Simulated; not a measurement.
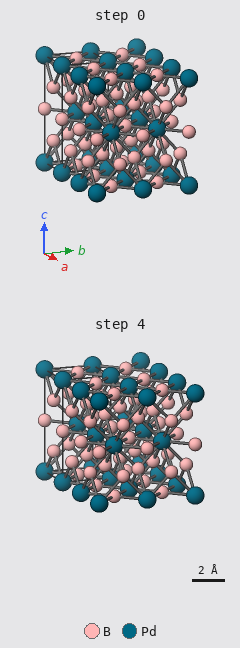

The structure of crystalline B₃Pd (built on the TiAl3 (D0_22)_139 type) (coarse preliminary run) before (top) and after (bottom) a relaxation, at one scale.

Style: ball-and-stick. Shown: the conventional cell (2 times the calculation's cell), repeated 3 × 2 × 1 with one cell outlined, slightly off an axis. Lengths and directions refer to the drawn axes.

Case: TiAl3 (D0_22) type (I4/mmm, No. 139).

All numbers below come from DFT PBE, scalar-relativistic, plane waves, PAW.

Input file:
```yaml
crystal:
  lattice:
    - [-1.5583611743, 1.5583611743, 3.4810145711]
    - [1.5583611743, -1.5583611743, 3.4810145711]
    - [1.5583611743, 1.5583611743, -3.4810145711]
  atoms:
    - { symbol: B, position: [0.5, 0.5, 0.0] }
    - { symbol: B, position: [0.25, 0.75, 0.5] }
    - { symbol: B, position: [0.75, 0.25, 0.5] }
    - { symbol: Pd, position: [0.0, 0.0, 0.0] }
basis:
  ecutwfc: 420
kpoints:
  mp_grid: { grid: [8, 8, 8] }
hamiltonian:
  xc: pbe
scf:
  occupations: { method: gaussian, width: 0.1 }
  lower_state_search: "off"
output:
  forces: true
  stress: true
  eigenvalues: true
relax:
  adjacent_minimum: "off"
  f_tol: 0.04
  max_steps: 70
  cell: { stress_tol: 0.4 }
```

Run as
```bash
dft run input.yaml --threads 1 --pin off --max-ram 2560MiB --backend cpu --events-out ev --progress --plain --runs-dir out
```

> Describe what moved and what it gained.

No atom moves by more than 0.005 Å relative to the cell. The volume changes by +3.9 %, with a = b 3.117 → 3.254 Å (+4.4 %), c 6.962 → 6.636 Å (−4.7 %). Some distances before and after: B1–Pd4 2.204 → 2.301 Å, B2–Pd4 2.336 → 2.323 Å. Bond angles that change, for instance: Pd4–B2–Pd4 83.7° → 88.9°, Pd4–B2–Pd4 123.7° → 120.7°. The space group stays I4/mmm (No. 139). Over 3 accepted moves (4 points after the start) the energy falls by 0.127 eV per cell of the calculation. All forces vanish by symmetry, so only the cell relaxes. Pressure: 10.53 GPa at the start and 0.06 GPa at the end. At 1 point the geometry stayed and the basis and grid were re-selected for the new cell (energy shift of 3.5 meV per cell of the calculation at most each time).

Time and hardware: the PBE cell relaxation behind this (4 atoms in its input) took 9.8 s of wall time on one thread of Arm Neoverse V2, with a peak memory of 0.33 GiB. The host was shared, so the time is rough. The program was a development build.
